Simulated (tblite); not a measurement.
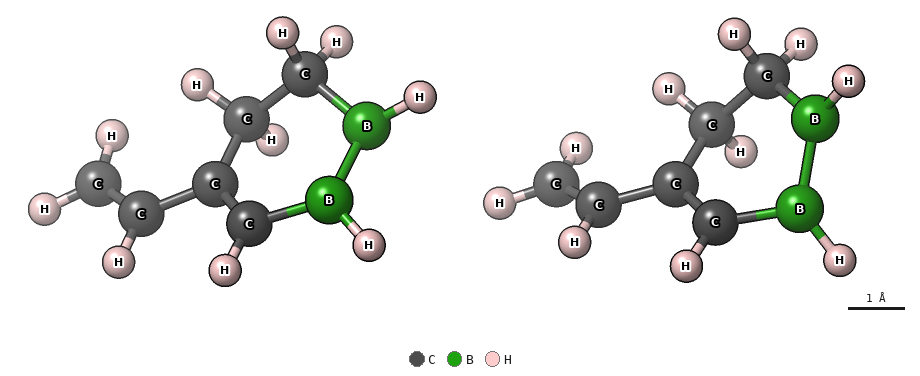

Two geometries of C6H10B2, drawn at one scale. One is the start of a relaxation, the other its converged end. Style: ball-and-stick. Shown at a tilt.

These are results of GFN2-xTB geometry optimisation, gas phase (tblite 0.8.0), not measurements. 

Question: Which geometry has the lower energy?

Answer: The right one is the relaxed one. The atom that moves furthest after the best rigid fit is an H atom (0.93 Å). Largest moves by element: H 0.93 Å, B 0.45 Å, C 0.22 Å. Some distances before and after: C–C 1.456 → 1.506 Å, C–C 1.488 → 1.537 Å, B–C 1.580 → 1.537 Å, C–H 1.133 → 1.094 Å. Among the angles between lasting bonds that change: B–B–H 118.9° → 132.4°, B–B–H 120.6° → 129.6°, B–C–H 104.7° → 112.4°. The energy falls by 76.7 kJ/mol in 110 geometry steps. Cost: 1.1 s on 1 thread of Arm Neoverse N1, with other jobs on the host.
